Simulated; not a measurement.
## Dielectric response of MgTe (10-10) films

Wanted: ε of wurtzite MgTe (10-10) by finite fields on slabs, and the band edges against the vacuum where run.

Calculated with an electronic-structure code; plane-wave DFT, LDA, built-in PAW.

### Step 1. The structure

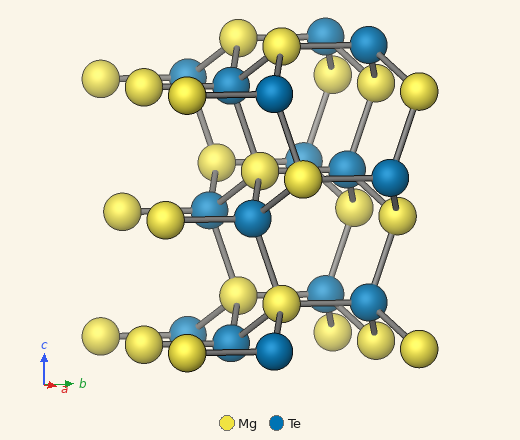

The starting structure, seen from the side, with the c axis up (magnesium yellow, tellurium blue). 2×1×1 cells are drawn. Some periodic images of atoms are drawn too.

The cell holds 12 atoms: 6 Mg and 6 Te. Cell: a = 4.540 Å, b = 7.390 Å, c = 27.174 Å, α = 90.0°, β = 90.0°, γ = 90.0°. It derives from MgTe (wurtzite MgTe). Vacuum lies along c.

### Step 2. Relaxing the film, 12 atoms, units 3

The structure is relaxed first, because levels and dipoles at a surface follow the positions of the outer atoms.

input.yaml reads:

```yaml
crystal:
  lattice:
    - [4.54, 0.0, 0.0]
    - [0.0, 7.39, 0.0]
    - [0.0, 0.0, 27.1740957774]
  atoms:
    - { symbol: Mg, position: [0.0, 0.0, 0.3311977728] }
    - { symbol: Te, position: [0.0, 0.375, 0.3311977728] }
    - { symbol: Mg, position: [0.5, 0.5, 0.3794269806] }
    - { symbol: Te, position: [0.5, 0.875, 0.3794269806] }
    - { symbol: Mg, position: [0.5, 0.0, 0.4758853961] }
    - { symbol: Te, position: [0.5, 0.375, 0.4758853961] }
    - { symbol: Mg, position: [0.0, 0.5, 0.5241146039] }
    - { symbol: Te, position: [0.0, 0.875, 0.5241146039] }
    - { symbol: Mg, position: [0.0, 0.0, 0.6205730194] }
    - { symbol: Te, position: [0.0, 0.375, 0.6205730194] }
    - { symbol: Mg, position: [0.5, 0.5, 0.6688022272] }
    - { symbol: Te, position: [0.5, 0.875, 0.6688022272] }
kpoints:
  mp_grid: { grid: [6, 4, 1] }
hamiltonian:
  xc: lda
scf:
  occupations: { method: fixed }
  convergence: { dr2_threshold: 1.0e-09 }
efield:
  axis: 3
  dipole_correction: true
  ramp_position: 0.97
  ramp_width: 0.06
relax:
  f_tol: 0.003
  max_steps: 100
output:
  write_potential: true
  write_density: true
  volumetric_format: npy
```

Started as:

```
> dft run input.yaml --threads 4 --pin off --max-ram 12288MiB --backend cpu --events-out ev --progress --plain --runs-dir out
```

Numbers of over 12 decimals in the logs are rounded to 6 here.

The program printed:

```text
Engine: dft, aarch64-unknown-linux-gnu
Pseudopotentials: kind: paw
Pseudopotential: Mg, paw, valence charge 10, recommended cutoff 420 eV (normal), Mg.paw
Pseudopotential: Te, paw, valence charge 16, recommended cutoff 420 eV (normal), Te.paw
Functional definition: SPW92
  exchange = slater_x
  correlation = pw_c
Crystal: 12 atoms, lattice volume = 911.707 Å³
Basis set: ecut = 420 eV, 17849 PW (Γ)
Bands: 94, of which v1, the nominal top of the filled ones, is band 78 counted from 1 (77 counted from 0)
Symmetry: 2 space group operations
k-points: 12 of 24 (time reversal used)
Non-local potential: Mg, projectors of the file, l = 0: 3, l = 1: 2, l = 2: 1
Non-local potential: Te, projectors of the file, l = 0: 2, l = 1: 2, l = 2: 2, l = 3: 2
PAW form: soft (Blöchl's): semilocal exchange-correlation on the pseudo side does not see the compensation charge
PAW frozen core: Mg, regenerated for the run's functional, and the local potential with it (the file was generated under x = pbe(κ = 0.804, μ = 0.219515), c = pbe(β = 0.066725))
PAW frozen core: Te, regenerated for the run's functional, and the local potential with it (the file was generated under x = pbe(κ = 0.804, μ = 0.219515), c = pbe(β = 0.066725))
PAW one-centre angular grid: Mg, 110 points (default); XC on 64 Gauss nodes
PAW one-centre angular grid: Te, 590 points (default); XC on 64 Gauss nodes
Initial density: superposition of atomic densities (neutral atoms: chi_scale 0, normalization atom), corrected by the library's trained network
Initial wavefunctions: pseudopotential atomic-orbital guess
Functional: x = slater, c = lda
SCF iter   1: F=—  HF=-52380.550583 eV  |F-HF|=—  |Δ(HF+E_count)|=         —  Δρ=3.36e-3  dr2=4.70e-2  ethr=1.77e-3  p=0.000 e·Å  D=7.85e-15 V/Å  ΔV_dip=-0.00 eV  dr2_dipole=4.34e-12  V_vac-E_F(+/−)=4.95/4.95 eV  ⟨swp⟩=5.8  Hψ=3574  notcnv=0  defer=163
efield: sawtooth ramp at fractional position 0.9700 (set: `efield.ramp_position`, or a place that a band, a saddle search or an elastic batch's reference lends), width 0.0600; the density the first Hamiltonian is built on has a dipole p = 0.000 e·Å; the dipole correction subtracts the counter field D = 7.85e-15 V/Å, which shifts the + side's vacuum level by -0.00 eV against the − side's; the planar-averaged density in the ramp window peaks in size at 3.7e-6 e/Å³
preconditioner: auto → Resta (q_TF=auto, 2.033 Å⁻¹)  ε∞=2.1  [insulator: Δε(μ)=1.503 eV  Ē_g=8.027 eV  n_scr=134 (ndim 8)  ℏωp=8.5 eV  f_vac=0.550  ε∞_Penn≈2.1  vacuum switching on, ρ_ref=4.7e-3 e/Å³]
SCF iter   2: F=—  HF=-52380.527888 eV  |F-HF|=—  |Δ(HF+E_count)|=   2.27e-2  Δρ=1.37e-3  dr2=9.16e-3  ethr=3.01e-5  p=-0.000 e·Å  D=-3.83e-7 V/Å  ΔV_dip=0.00 eV  dr2_dipole=4.16e-10  V_vac-E_F(+/−)=4.96/4.96 eV  ⟨swp⟩=3.0  Hψ=2249  notcnv=0  defer=168
density mixer auto → msr1: gapped (density of states about μ 0.11 of a free-electron gas's, 134 screened modes)
SCF iter   3: F=—  HF=-52380.527603 eV  |F-HF|=—  |Δ(HF+E_count)|=   2.85e-4  Δρ=3.31e-4  dr2=8.21e-4  ethr=5.87e-6  p=-0.000 e·Å  D=-5.16e-6 V/Å  ΔV_dip=0.00 eV  dr2_dipole=3.38e-9  V_vac-E_F(+/−)=4.97/4.97 eV  ⟨swp⟩=2.1  Hψ=1952  notcnv=0  defer=168
SCF iter   4: F=—  HF=-52380.527752 eV  |F-HF|=—  |Δ(HF+E_count)|=   1.49e-4  Δρ=7.51e-5  dr2=2.21e-4  ethr=5.27e-7  p=0.000 e·Å  D=1.15e-5 V/Å  ΔV_dip=-0.00 eV  dr2_dipole=1.58e-8  V_vac-E_F(+/−)=4.96/4.96 eV  ⟨swp⟩=2.2  Hψ=1483  notcnv=0  defer=168
SCF iter   5: F=—  HF=-52380.527723 eV  |F-HF|=—  |Δ(HF+E_count)|=   2.97e-5  Δρ=2.01e-5  dr2=1.71e-5  ethr=1.41e-7  p=-0.000 e·Å  D=-7.09e-6 V/Å  ΔV_dip=0.00 eV  dr2_dipole=5.50e-9  V_vac-E_F(+/−)=4.97/4.97 eV  ⟨swp⟩=2.2  Hψ=1425  notcnv=0  defer=162
SCF iter   6: F=—  HF=-52380.527721 eV  |F-HF|=—  |Δ(HF+E_count)|=   1.88e-6  Δρ=9.20e-6  dr2=8.83e-7  ethr=1.09e-8  p=0.000 e·Å  D=2.53e-6 V/Å  ΔV_dip=-0.00 eV  dr2_dipole=7.00e-10  V_vac-E_F(+/−)=4.97/4.97 eV  ⟨swp⟩=2.0  Hψ=1253  notcnv=0  defer=155
SCF iter   7: F=—  HF=-52380.527738 eV  |F-HF|=—  |Δ(HF+E_count)|=   1.69e-5  Δρ=2.46e-6  dr2=9.97e-8  ethr=5.66e-10  p=-0.000 e·Å  D=-5.01e-6 V/Å  ΔV_dip=0.00 eV  dr2_dipole=2.59e-9  V_vac-E_F(+/−)=4.97/4.97 eV  ⟨swp⟩=2.0  Hψ=1682  notcnv=0  defer=145
SCF iter   8: F=—  HF=-52380.527738 eV  |F-HF|=—  |Δ(HF+E_count)|=   2.59e-8  Δρ=6.07e-7  dr2=1.16e-8  ethr=6.39e-11  p=0.000 e·Å  D=5.07e-6 V/Å  ΔV_dip=-0.00 eV  dr2_dipole=2.79e-9  V_vac-E_F(+/−)=4.97/4.97 eV  ⟨swp⟩=2.1  Hψ=1588  notcnv=0  defer=145
SCF iter   9: F=—  HF=-52380.527738 eV  |F-HF|=—  |Δ(HF+E_count)|=   4.04e-9  Δρ=2.95e-7  dr2=6.19e-9  ethr=7.42e-12  p=-0.000 e·Å  D=-5.47e-6 V/Å  ΔV_dip=0.00 eV  dr2_dipole=3.36e-9  V_vac-E_F(+/−)=4.97/4.97 eV  ⟨swp⟩=3.3  Hψ=1935  notcnv=0  defer=145
SCF iter  10: F=-52380.527738 eV  HF=-52380.527738 eV  |F-HF|=3.20e-10  |Δ(HF+E_count)|=   1.21e-9  Δρ=1.31e-7  dr2=1.80e-10  ethr=1.00e-12  p=0.000 e·Å  D=2.19e-7 V/Å  ΔV_dip=-0.00 eV  dr2_dipole=6.40e-12  V_vac-E_F(+/−)=4.97/4.97 eV  ⟨swp⟩=7.4  Hψ=6388  notcnv=0
SCF 1 converged in 10 iterations: F = -52380.527738 eV  dr2 = 1.80e-10
  greatest PAW one-centre occupation: 1.000 electrons in one spin orbital (limit 2), on the Mg atom at site 0 (counted from 0), in its partial waves of l = 1
relax step   1: F+E_penalty+E_count = -52380.52773760 eV  Δ(F+E_penalty+E_count) = +0.000e0 eV  max|allowed force component| = 8.134e-1 eV/Å  Δτ_max = 0.0000 Å  (10 SCF iters, accepted)
Initial density: handed on by an earlier stage of this run
Initial wavefunctions: those handed on with the density
iter 1 solved again at ethr=5.15e-5 eV; its pass at ethr=3.10e-3 eV (dr2=8.04e-2 eV) is discarded
SCF iter   1: F=—  HF=-52380.933659 eV  |F-HF|=—  |Δ(HF+E_count)|=         —  Δρ=1.95e-3  dr2=8.11e-2  ethr=5.15e-5  p=0.000 e·Å  D=2.19e-7 V/Å  ΔV_dip=-0.00 eV  dr2_dipole=1.09e-11  V_vac-E_F(+/−)=5.09/5.09 eV  ⟨swp⟩=2.3  Hψ=3908  notcnv=0  defer=168
efield: sawtooth ramp at fractional position 0.9700 (set: `efield.ramp_position`, or a place that a band, a saddle search or an elastic batch's reference lends), width 0.0600; the density the first Hamiltonian is built on has a dipole p = 0.000 e·Å; the dipole correction subtracts the counter field D = 2.19e-7 V/Å, which shifts the + side's vacuum level by -0.00 eV against the − side's; the planar-averaged density in the ramp window peaks in size at 8.1e-7 e/Å³
preconditioner: auto → Resta (q_TF=auto, 2.033 Å⁻¹)  ε∞=2.1  [insulator: Δε(μ)=1.984 eV  Ē_g=8.071 eV  n_scr=134 (ndim 8)  ℏωp=8.5 eV  f_vac=0.554  ε∞_Penn≈2.1  vacuum switching on, ρ_ref=4.7e-3 e/Å³]
[...]
relax step   5: F+E_penalty+E_count = -52381.33413538 eV  Δ(F+E_penalty+E_count) = -4.495e-2 eV  max|allowed force component| = 4.781e-2 eV/Å  Δτ_max = 0.1941 Å  (10 SCF iters, accepted)
[...]
relax step   6: F+E_penalty+E_count = -52381.33829537 eV  Δ(F+E_penalty+E_count) = -4.160e-3 eV  max|allowed force component| = 6.833e-2 eV/Å  Δτ_max = 0.0697 Å  (9 SCF iters, accepted)
[...]
relax step   7: F+E_penalty+E_count = -52381.33983130 eV  Δ(F+E_penalty+E_count) = -1.536e-3 eV  max|allowed force component| = 1.026e-2 eV/Å  Δτ_max = 0.0157 Å  (8 SCF iters, accepted)
SCF iter   1: F=—  HF=-52381.339903 eV  |F-HF|=—  |Δ(HF+E_count)|=         —  Δρ=9.32e-5  dr2=1.17e-4  ethr=8.97e-7  p=0.000 e·Å  D=1.69e-7 V/Å  ΔV_dip=-0.00 eV  dr2_dipole=5.76e-13  V_vac-E_F(+/−)=6.03/6.03 eV  ⟨swp⟩=3.9  Hψ=1872  notcnv=0  defer=168
efield: sawtooth ramp at fractional position 0.9700 (set: `efield.ramp_position`, or a place that a band, a saddle search or an elastic batch's reference lends), width 0.0600; the density the first Hamiltonian is built on has a dipole p = 0.000 e·Å; the dipole correction subtracts the counter field D = 1.69e-7 V/Å, which shifts the + side's vacuum level by -0.00 eV against the − side's; the planar-averaged density in the ramp window peaks in size at 1.9e-6 e/Å³
preconditioner: auto → Resta (q_TF=auto, 2.033 Å⁻¹)  ε∞=2.1  [insulator: Δε(μ)=2.425 eV  Ē_g=8.160 eV  n_scr=134 (ndim 8)  ℏωp=8.5 eV  f_vac=0.562  ε∞_Penn≈2.1  vacuum switching on, ρ_ref=4.8e-3 e/Å³]
SCF iter   2: F=—  HF=-52381.339886 eV  |F-HF|=—  |Δ(HF+E_count)|=   1.73e-5  Δρ=4.66e-5  dr2=2.39e-5  ethr=7.52e-8  p=0.000 e·Å  D=6.35e-8 V/Å  ΔV_dip=-0.00 eV  dr2_dipole=4.78e-14  V_vac-E_F(+/−)=6.03/6.03 eV  ⟨swp⟩=2.0  Hψ=1384  notcnv=0  defer=166  κ⁻¹=1.0e0(r=1)
density mixer auto → broyden: gapped, where msr1 would fit the directions that read negative (density of states about μ 0.02 of a free-electron gas's, 134 screened modes)
SCF iter   3: F=—  HF=-52381.339879 eV  |F-HF|=—  |Δ(HF+E_count)|=   7.34e-6  Δρ=1.32e-5  dr2=1.99e-6  ethr=1.53e-8  p=0.000 e·Å  D=1.24e-7 V/Å  ΔV_dip=-0.00 eV  dr2_dipole=2.23e-13  V_vac-E_F(+/−)=6.03/6.03 eV  ⟨swp⟩=2.0  Hψ=1245  notcnv=0  defer=152  κ⁻¹=1.7e-1(r=2)
SCF iter   4: F=—  HF=-52381.339888 eV  |F-HF|=—  |Δ(HF+E_count)|=   9.49e-6  Δρ=5.10e-6  dr2=2.03e-7  ethr=1.28e-9  p=0.000 e·Å  D=5.83e-8 V/Å  ΔV_dip=-0.00 eV  dr2_dipole=6.66e-14  V_vac-E_F(+/−)=6.03/6.03 eV  ⟨swp⟩=2.0  Hψ=1274  notcnv=0  defer=116  κ⁻¹=7.2e-3(r=3)
SCF iter   5: F=—  HF=-52381.339888 eV  |F-HF|=—  |Δ(HF+E_count)|=   8.22e-8  Δρ=1.60e-6  dr2=1.87e-8  ethr=1.30e-10  p=0.000 e·Å  D=1.08e-7 V/Å  ΔV_dip=-0.00 eV  dr2_dipole=7.55e-14  V_vac-E_F(+/−)=6.03/6.03 eV  ⟨swp⟩=2.4  Hψ=1550  notcnv=0  defer=116  κ⁻¹=6.8e-4(r=4)
SCF iter   6: F=-52381.339888 eV  HF=-52381.339888 eV  |F-HF|=3.64e-10  |Δ(HF+E_count)|=   7.93e-9  Δρ=3.46e-7  dr2=8.58e-10  ethr=1.00e-12  p=0.000 e·Å  D=5.31e-8 V/Å  ΔV_dip=-0.00 eV  dr2_dipole=1.33e-13  V_vac-E_F(+/−)=6.03/6.03 eV  ⟨swp⟩=6.7  Hψ=6644  notcnv=0
SCF 8 converged in 6 iterations: F = -52381.339888 eV  dr2 = 8.58e-10
relax step   8: F+E_penalty+E_count = -52381.33988844 eV  Δ(F+E_penalty+E_count) = -5.714e-5 eV  max|allowed force component| = 2.427e-3 eV/Å  Δτ_max = 0.0048 Å  (6 SCF iters, accepted)
NSCF: frozen V_eff on 12 k-points
the band table was solved once a step of the walk had ended and its energy, with any forces and stress, was formed, with the checks that follow a solve (6546 applications of the Hamiltonian). They found nothing against the state; the energy, forces and stress were not computed again (output.eigenvalues in the input reference)
WARN: The output density's exchange-correlation potential varies sharply where the density is thin. Do not read a vacuum level from v_tot or v_xc, or from such a field of the output density. On a cell that repeats whose density bears no net charge and no dipole along the vacuum's axis use v_es (v_loc + v_h of the components); under efield.dipole_correction with no amplitude use v_es + v_field, which holds any externa [...]
SCF converged after 6 iterations
Stability not checked: this state was not tested for a lower state beside it, because the mixer in use, unlike msr1, does not test its closes by its own steps (another_mixer; see scf.mixing.algorithm and scf.lower_state_search)
Free energy (F): -52381.339888 eV
Harris-Foulkes:  -52381.339888 eV  (|F-HF|=3.64e-10)
Internal energy: -52381.339888 eV  (E = F + TS)
E sigma→0 (E₀):  -52381.339888 eV
Fermi energy:    -1.522238 eV
Dipole field:    D = 0.000000 V/Å  (p = 0.000001 e·Å, saw-weighted, corrected)
Work function:   Φ+ = 6.0287 eV   Φ− = 6.0287 eV
Levels:          The Fermi level and band energies are counted from a zero that moves with the ramp; work functions are not
--- Per-component energies (eV) ---
  E_band       = -4907.341089
  E_kinetic    = 1547.922422
  E_local      = -123213.790355  (includes V_loc(G=0)·N_el)
  E_nonlocal   = -1245.886018
  E_hartree    = 60667.056628
  E_xc         = -914.616969
  E_vxc        = -852.371169  (∫ρ·V_xc dr)
  E_paw        = -28693.417794  (= ΣΔE_a)
  E_vpaw       = -2477.330564  (= ΣTr[D̂ρ^β])
  E_aug_tail   = -0.001210  (compensation charges beyond the density's cutoff)
  E_efield     = 0.000000  (sawtooth field / dipole correction)
  E_vefield    = 0.000000  (∫n·V_field dr)
  E_ewald      = 39466.418566
  E_core_change = 4.974843  (= ΣΔE_core)
  E_smearing   = -0.000000  (= −TS)
  E_closure    = -0.000000  (closes the sum)
  Σ components = -52381.339888   (vs F -52381.339888, Δ=0.00e0)
--- Forces (eV/Å), atoms counted from 1 ---
  atom   1  Mg     0.00000000    -0.00158592    -0.00038023
  atom   2  Te     0.00000000     0.00130772    -0.00095645
  atom   3  Mg     0.00000000     0.00099277     0.00101500
  atom   4  Te     0.00000000    -0.00007132    -0.00100722
  atom   5  Mg     0.00000000     0.00164636     0.00242703
  atom   6  Te     0.00000000    -0.00228453    -0.00182831
  atom   7  Mg     0.00000000     0.00164503    -0.00242586
  atom   8  Te     0.00000000    -0.00228584     0.00182766
  atom   9  Mg     0.00000000     0.00099432    -0.00101336
  atom  10  Te     0.00000000    -0.00006901     0.00100673
  atom  11  Mg     0.00000000    -0.00158704     0.00038057
  atom  12  Te     0.00000000     0.00130795     0.00095533
  max |Σ_I F_I| component: 1.05e-5 eV/Å
--- Band table (eV; the first three rows and the last of 12) ---
  k-point 0: bands = [... 74 lower, -1.6894, -1.6575, -1.6054, -1.5222, 0.9023, 1.2878, 1.5773, 1.9192, ... 12 higher]
  k-point 1: bands = [... 74 lower, -1.6726, -1.6691, -1.6552, -1.5897, 1.3458, 1.3768, 1.6154, 1.7198, ... 12 higher]
  k-point 2: bands = [... 74 lower, -1.7028, -1.7028, -1.6771, -1.6771, 1.4050, 1.4050, 1.9107, 1.9107, ... 12 higher]
  k-point 11: bands = [... 74 lower, -2.1183, -2.1183, -1.8514, -1.8514, 1.4672, 1.4672, 1.8762, 1.8762, ... 12 higher]
--- Relaxed structure (8 steps of the walk, 8 accepted, 0 SCFs on fresh bases) ---
  F+E_penalty+E_count = -52381.33988844 eV   max|allowed force component| = 2.427e-3 eV/Å
  atoms:
    - { symbol: Mg, position: [0.0, 0.052334, 0.359225] }
    - { symbol: Te, position: [0.0, 0.388017, 0.325409] }
    - { symbol: Mg, position: [0.5, 0.480081, 0.375889] }
    - { symbol: Te, position: [0.5, 0.863648, 0.382549] }
    - { symbol: Mg, position: [0.5, -0.017634, 0.479579] }
    - { symbol: Te, position: [0.5, 0.358554, 0.473676] }
    - { symbol: Mg, position: [0.0, 0.482366, 0.520421] }
    - { symbol: Te, position: [0.0, 0.858554, 0.526324] }
    - { symbol: Mg, position: [0.0, -0.019919, 0.624111] }
    - { symbol: Te, position: [0.0, 0.363648, 0.617451] }
    - { symbol: Mg, position: [0.5, 0.552334, 0.640775] }
    - { symbol: Te, position: [0.5, 0.888017, 0.674591] }
```

The job ended after 3 min (4 threads of Arm Neoverse V1, shared host; peak memory 2 GiB; 12 min of CPU time).

Step by step:

```csv
step,energy less that of the first step (eV),largest force component (eV/Å)
1,0.0000,0.8134
2,-0.4381,0.4911
3,-0.6507,0.3051
4,-0.7615,0.1375
5,-0.8064,0.0478
6,-0.8106,0.0683
7,-0.8121,0.0103
8,-0.8122,0.0024
```

Forces are held to the 2 operations that the run works with; a distortion that breaks them can't arise in this run.

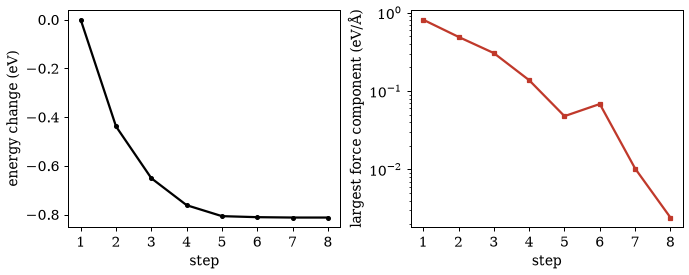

Energy and largest force along the relaxation.

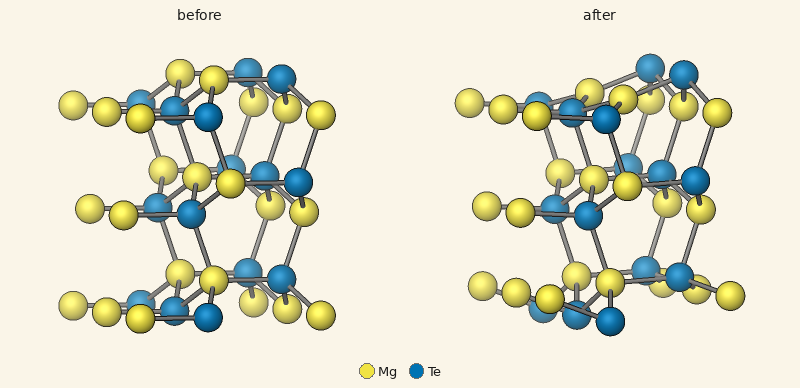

Before and after, at one scale.

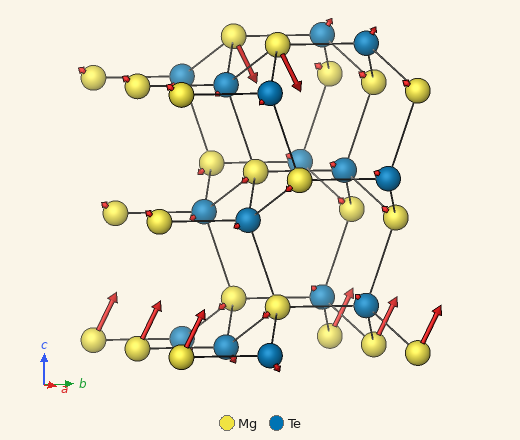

Displacements in the relaxation, exaggerated; the longest in the cell stands for 0.85 Å. 2×1×1 cells are drawn. Some periodic images of atoms are drawn too.

The atoms that moved most (Å):

```csv
atom,dx,dy,dz,length
Mg1,0.000,0.387,0.762,0.854
Mg11,0.000,0.387,-0.762,0.854
Te12,0.000,0.096,0.157,0.184
Te2,0.000,0.096,-0.157,0.184
Mg3,0.000,-0.147,-0.096,0.176
Mg9,0.000,-0.147,0.096,0.176
Mg5,0.000,-0.130,0.100,0.164
Mg7,0.000,-0.130,-0.100,0.164
```

This step gave:

| Property | Result |
| --- | --- |
| gap on the k-mesh | 2.425 eV |
| dipole along the normal | 1.43e-6 e·Å |
| ionisation energy, upper face | 6.029 eV |
| electron affinity, upper face | 3.604 eV |

Running mean over 3.932 Å of the planar mean; the ramp of the sawtooth is left out. Electron's electrostatic potential energy less the highest filled level against z:

```csv
z (Å),electron's electrostatic potential energy less the highest filled level (eV)
4,6.03
6,5.82
8,2.90
10,0.349
12,-0.106
14,0.197
16,-0.281
18,0.769
20,4.85
22,6.01
24,6.03
```

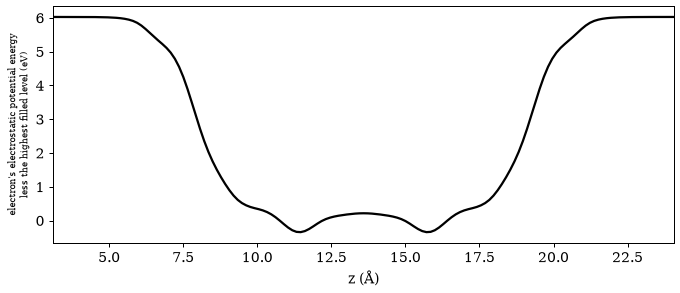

Electron's electrostatic potential energy less the highest filled level against z.

The relaxation took 8 steps and lowered the energy by 0.81 eV; the largest force on the free atoms ends at 0.0024 eV/Å.

The gap is 2.42 eV, with the valence edge 6.03 eV and the conduction edge 3.60 eV under the upper vacuum level.

(Part 1 of 5 ends here.)

[Logs are printed without paths, hosts, clocks, repeated set-up lines and the standing remarks that a program may print on its own settings, such as how far it seeks lower states.]

[Hosts, paths, dates, database ids (printed as entryN), source tags and the programs' standing remarks are cut or masked in the printed files.]

[Maps of the electrostatic potential energy from the program leave out the sawtooth potential of an applied field or a dipole correction, so their vacuum need not be flat; planar profiles and work functions include it.]
